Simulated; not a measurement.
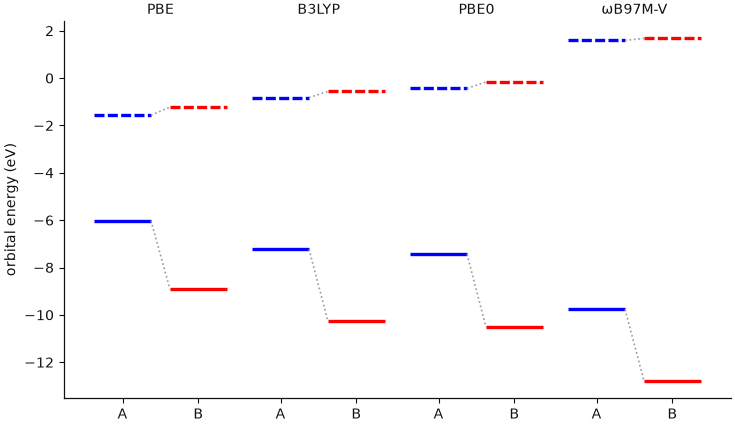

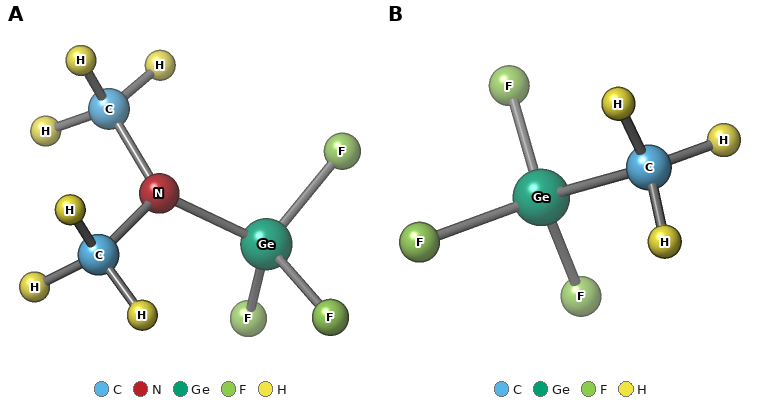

One change: A, C₂H₆F₃GeN (SMILES C[N](C)[Ge]([F])([F])[F]), becomes B, CH₃F₃Ge (SMILES [CH3][Ge]([F])([F])[F]). C₂H₆N (bound through N) on Ge is replaced by CH₃. HOMO (solid) and LUMO (dashed) computed in def2-TZVPP at PBE0-D4/def2-TZVP geometries, both minima by their frequencies, gas phase. Empty levels above zero depend strongly on the basis.

Question: What does the change do to HOMO and LUMO?

Answer: PBE: the HOMO falls by 2.90 eV, the LUMO rises by 0.34 eV, and the separation goes from 4.45 to 7.69 eV. B3LYP: the HOMO falls by 3.05 eV, the LUMO rises by 0.26 eV, and the separation goes from 6.40 to 9.71 eV. PBE0: the HOMO falls by 3.08 eV, the LUMO rises by 0.28 eV, and the separation goes from 7.00 to 10.36 eV. ωB97M-V: the HOMO falls by 3.03 eV, the LUMO rises by 0.08 eV, and the separation goes from 11.36 to 14.47 eV.

Question: Do the functionals agree on the effect?

Answer: They agree on the direction for both levels; the HOMO shift lies between −3.08 and −2.90 eV and the LUMO shift between 0.08 and 0.34 eV, while the separations themselves differ by up to 6.9 eV between functionals.
